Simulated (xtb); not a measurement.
# Geometry relaxation of AsH3 (part 2 of 2)

AsH3, SMILES [H][As]([H])[H]; GFN2-xTB, GBSA solvent thf (xtb 6.7.1). The starting geometry was optimised with GFN2-xTB.

Geometry of the input (Å):
```
As -0.0054  0.0054  0.6560
H  1.2149  -0.0291  -0.2084
H  -0.5810  1.0625  -0.2322
H  -0.6285  -1.0387  -0.2154
```

## What the program printed, continued
```
 iter      E             dE          RMSdq      gap      omega  full diag
   1     -3.9005964 -0.390060E+01  0.639E-02    6.51       0.0  T
   2     -3.9005965 -0.737463E-07  0.393E-02    6.51       1.3  T
   3     -3.9005965 -0.210823E-07  0.329E-03    6.51      15.2  T
   4     -3.9005965 -0.899883E-09  0.193E-03    6.51      25.9  T
   5     -3.9005965 -0.299525E-10  0.703E-05    6.51     711.5  T
   6     -3.9005965 -0.110578E-12  0.277E-05    6.51    1804.7  T
     SCC iter.                  ...        0 min,  0.001 sec
     gradient                   ...        0 min,  0.000 sec
 * total energy  :    -3.8839325 Eh     change       -0.2829670E-05 Eh
   gradient norm :     0.0007696 Eh/α   predicted    -0.3938717E-05 (  39.19%)
   displ. norm   :     0.0059846 α      lambda       -0.2619519E-05
   maximum displ.:     0.0046998 α      in ANC's #3, #6, #2, ...

   *** GEOMETRY OPTIMIZATION CONVERGED AFTER 3 ITERATIONS ***

------------------------------------------------------------------------
 total energy gain   :        -0.0000008 Eh       -0.0005 kcal/mol
 total RMSD          :         0.0040846 a0        0.0022 Å
 total power (kW/mol):        -0.0006565 (step)   -0.3133 (real)
------------------------------------------------------------------------

 ANCopt (total)                0 d,  0 h,  0 min,  0.006 sec
 optimizer setup                ...        0 min,  0.000 sec (  1.576%)
 model hessian                  ...        0 min,  0.000 sec (  1.505%)
 ANC generation                 ...        0 min,  0.000 sec (  1.278%)
 coordinate transformation      ...        0 min,  0.000 sec (  0.439%)
 single point calculation       ...        0 min,  0.005 sec ( 84.806%)
 optimization log               ...        0 min,  0.000 sec (  3.003%)
 hessian update                 ...        0 min,  0.000 sec (  0.208%)
 rational function              ...        0 min,  0.000 sec (  3.647%)

================
 final structure:
================
$coord
       -0.01026084554778        0.01020394551178        1.24238007352368      as
        2.30022031396378       -0.05519932048544       -0.39478420549846      h
       -1.10007191541286        2.01161276519195       -0.43970763383125      h
       -1.18990645026414       -1.96663628747929       -0.40788823419398      h
$end

 Bond Distances (Angstroems)
 ---------------------------
As1-H2=1.4989        As1-H3=1.4989        As1-H4=1.4989        H2-As1=1.4989        H3-As1=1.4989        H4-As1=1.4989
 As H  Rav=1.4989 sigma=0.0000  Rmin=1.4989  Rmax=1.4989     3

 selected bond angles (degree)
 --------------------
H3-As1-H2= 89.25               H4-As1-H2= 89.25               H4-As1-H3= 89.25

 selected dihedral angles (degree)
 ---------------------------------

           -------------------------------------------------
          |                Final Singlepoint                |
           -------------------------------------------------

          ...................................................
          :                      SETUP                      :
          :.................................................:
          :  # basis functions                  13          :
          :  # atomic orbitals                  12          :
          :  # shells                            6          :
          :  # electrons                         8          :
          :  max. iterations                   250          :
          :  Hamiltonian                  GFN2-xTB          :
          :  restarted?                      false          :
          :  GBSA solvation                   true          :
          :  PC potential                    false          :
          :  electronic temp.          300.0000000     K    :
          :  accuracy                    1.0000000          :
          :  -> integral cutoff          0.2500000E+02      :
          :  -> integral neglect         0.1000000E-07      :
          :  -> SCF convergence          0.1000000E-05 Eh   :
          :  -> wf. convergence          0.1000000E-03 e    :
          :  Broyden damping             0.4000000          :
          :  net charge                          0          :
          :  unpaired electrons                  0          :
          ...................................................

 iter      E             dE          RMSdq      gap      omega  full diag
   1     -3.9005965 -0.390060E+01  0.142E-06    6.51       0.0  T
   2     -3.9005965 -0.222045E-14  0.913E-07    6.51   54790.2  T
   3     -3.9005965 -0.222045E-14  0.160E-07    6.51  100000.0  T

   *** convergence criteria satisfied after 3 iterations ***

         #    Occupation            Energy/Eh            Energy/eV
      -------------------------------------------------------------
         1        2.0000           -0.6045393             -16.4504
         2        2.0000           -0.4442370             -12.0883
         3        2.0000           -0.4442322             -12.0882
         4        2.0000           -0.4135234             -11.2525 (HOMO)
         5                         -0.1741530              -4.7389 (LUMO)
         6                         -0.1741455              -4.7387
         7                         -0.0065521              -0.1783
         8                         -0.0065518              -0.1783
         9                         -0.0033336              -0.0907
       ...                                ...                  ...
        12                          0.7410452              20.1649
      -------------------------------------------------------------
                  HL-Gap            0.2393705 Eh            6.5136 eV
             Fermi-level           -0.2938382 Eh           -7.9957 eV

 SCC (total)                   0 d,  0 h,  0 min,  0.001 sec
 SCC setup                      ...        0 min,  0.000 sec ( 15.869%)
 Dispersion                     ...        0 min,  0.000 sec (  1.061%)
 classical contributions        ...        0 min,  0.000 sec (  0.440%)
 integral evaluation            ...        0 min,  0.000 sec ( 20.177%)
 iterations                     ...        0 min,  0.000 sec ( 32.735%)
 molecular gradient             ...        0 min,  0.000 sec ( 21.221%)
 printout                       ...        0 min,  0.000 sec (  4.695%)

         :::::::::::::::::::::::::::::::::::::::::::::::::::::
         ::                     SUMMARY                     ::
         :::::::::::::::::::::::::::::::::::::::::::::::::::::
         :: total energy              -3.883932546890 Eh    ::
         :: total w/o Gsasa/hb        -3.880184439660 Eh    ::
         :: gradient norm              0.000769508092 Eh/a0 ::
         :: HOMO-LUMO gap              6.513601942578 eV    ::
         ::.................................................::
         :: SCC energy                -3.900596474116 Eh    ::
         :: -> isotropic ES           -0.000875900888 Eh    ::
         :: -> anisotropic ES          0.000340694922 Eh    ::
         :: -> anisotropic XC          0.001169418013 Eh    ::
         :: -> dispersion             -0.000996500553 Eh    ::
         :: -> Gsolv                  -0.003800823462 Eh    ::
         ::    -> Gelec               -0.000052716232 Eh    ::
         ::    -> Gsasa               -0.007020093666 Eh    ::
         ::    -> Ghb                 -0.000127378621 Eh    ::
         ::    -> Gshift               0.003399365057 Eh    ::
         :: repulsion energy           0.016663927227 Eh    ::
         :: add. restraining           0.000000000000 Eh    ::
         :: total charge               0.000000000000 e     ::
         :::::::::::::::::::::::::::::::::::::::::::::::::::::

           -------------------------------------------------
          |                Property Printout                |
           -------------------------------------------------

    * Orbital Energies and Occupations

         #    Occupation            Energy/Eh            Energy/eV
      -------------------------------------------------------------
         1        2.0000           -0.6045393             -16.4504
         2        2.0000           -0.4442370             -12.0883
         3        2.0000           -0.4442322             -12.0882
         4        2.0000           -0.4135234             -11.2525 (HOMO)
         5                         -0.1741530              -4.7389 (LUMO)
         6                         -0.1741455              -4.7387
         7                         -0.0065521              -0.1783
         8                         -0.0065518              -0.1783
         9                         -0.0033336              -0.0907
        10                          0.2836299               7.7180
        11                          0.7410073              20.1638
        12                          0.7410452              20.1649
      -------------------------------------------------------------
                  HL-Gap            0.2393705 Eh            6.5136 eV
             Fermi-level           -0.2938382 Eh           -7.9957 eV

     #   Z          covCN         q      C6AA      α(0)
     1  33 as       2.915     0.100   211.348    26.642
     2   1 h        0.972    -0.033     3.700     3.006
     3   1 h        0.972    -0.033     3.699     3.006
     4   1 h        0.972    -0.033     3.700     3.006

 Mol. C6AA /au·bohr⁶  :        410.758532
 Mol. C8AA /au·bohr⁸  :      21749.814778
 Mol. α(0) /au        :         35.659628

Wiberg/Mayer (AO) data.
largest (>0.10) Wiberg bond orders for each atom

 ---------------------------------------------------------------------------
     #   Z sym  total        # sym  WBO       # sym  WBO       # sym  WBO
 ---------------------------------------------------------------------------
     1  33 as   2.982 --     4 h    0.994     2 h    0.994     3 h    0.994
     2   1 h    0.999 --     1 as   0.994
     3   1 h    0.999 --     1 as   0.994
     4   1 h    0.999 --     1 as   0.994
 ---------------------------------------------------------------------------

Topologies differ in total number of bonds
Writing topology from bond orders to xtbtopo.mol

molecular dipole:
                 x           y           z       tot (Debye)
 q only:       -0.001       0.001       0.166
   full:        0.001      -0.001      -0.120       0.305
molecular quadrupole (traceless):
                xx          xy          yy          xz          yz          zz
 q only:       -0.201      -0.000      -0.201      -0.005       0.005       0.403
  q+dip:        0.059      -0.000       0.059       0.001      -0.001      -0.119
   full:        0.549       0.000       0.549       0.014      -0.013      -1.098

           -------------------------------------------------
          |                Geometry Summary                 |
           -------------------------------------------------

      molecular mass/u    :       77.9454168
   center of mass at/Å    :       -0.0051491       0.0051203       0.6234329
  moments of inertia/u·Å² :        0.4468366E+01   0.4468541E+01   0.4469565E+01
rotational constants/cm⁻¹ :        0.3772661E+01   0.3772514E+01   0.3771649E+01

 * 3 selected distances

     #   Z          #   Z                                           value/Å
     1  33 as       2   1 h                                       1.4988807 (max)
     1  33 as       3   1 h                                       1.4988655 (min)
     1  33 as       4   1 h                                       1.4988750

 * 1 distinct bonds (by element types)

   Z      Z             #   av. dist./Å        max./Å        min./Å
   1 H   33 As          3     1.4988737     1.4988807     1.4988655

optimized geometry written to: xtbopt.coord

           -------------------------------------------------
          | TOTAL ENERGY               -3.883932546890 Eh   |
          | GRADIENT NORM               0.000769508092 Eh/α |
          | HOMO-LUMO GAP               6.513601942578 eV   |
           -------------------------------------------------

------------------------------------------------------------------------
------------------------------------------------------------------------
 total:
 *  cpu-time:     0 d,  0 h,  0 min,  0.028 sec
 * ratio c/w:     0.997 speedup
 SCF:
 *  cpu-time:     0 d,  0 h,  0 min,  0.003 sec
 * ratio c/w:     0.999 speedup
 ANC optimizer:
 *  cpu-time:     0 d,  0 h,  0 min,  0.009 sec
 * ratio c/w:     1.000 speedup
```

## Standard error
```
normal termination of xtb
```

## Trajectory as extended XYZ (Å, eV, eV/Å), 3 frames, from step=0 to step=2
```
4
Properties=species:S:1:pos:R:3 step=0 energy=-105.68717
As   -0.0054    0.0054    0.6560
H     1.2149   -0.0291   -0.2084
H    -0.5810    1.0625   -0.2322
H    -0.6285   -1.0387   -0.2154
4
Properties=species:S:1:pos:R:3 step=1 energy=-105.68711
As   -0.0054    0.0054    0.6604
H     1.2127   -0.0291   -0.2099
H    -0.5799    1.0605   -0.2336
H    -0.6274   -1.0368   -0.2169
4
Properties=species:S:1:pos:R:3 step=2 energy=-105.68719
As   -0.0054    0.0054    0.6574
H     1.2172   -0.0292   -0.2089
H    -0.5821    1.0645   -0.2327
H    -0.6297   -1.0407   -0.2158
```

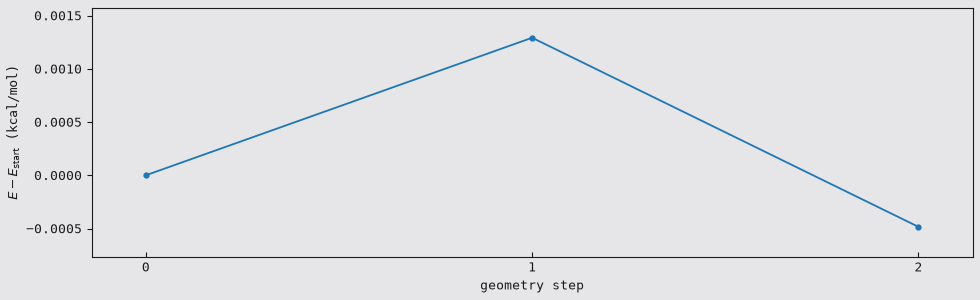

Progress of the relaxation, step by step (steps are counted from 0). No atom moves by more than 0.005 Å after the best rigid fit. After 2 geometry steps the energy has fallen by next to nothing (0.0 kcal/mol).

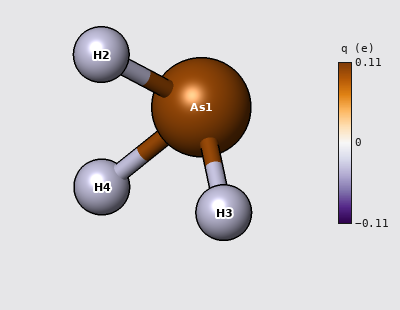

Mulliken charges, as the colour of each atom (ball-and-stick view, seen at a tilt; atoms are numbered from 1 in the order of the input). By element: As +0.10 and H −0.03 e.

## Results in brief

| quantity | value |
| --- | --- |
| outcome | converged |
| electrons treated | 8 |
| total energy | −3.883933 hartree |
| dispersion energy | −0.000997 hartree |
| solvation energy | −0.003801 hartree |
| basis functions | 13 |
| HOMO | −11.25 eV |
| LUMO | −4.74 eV |
| dipole moment | 0.31 D |
| peak memory | 0.072 GiB |

## Notes

Settings noted for this run: method = gfn2-xtb; task = optimise; x = {"surface_grid": "tight"}; geo = {"prev": "A"}; sm = GBSA; solvent = thf.
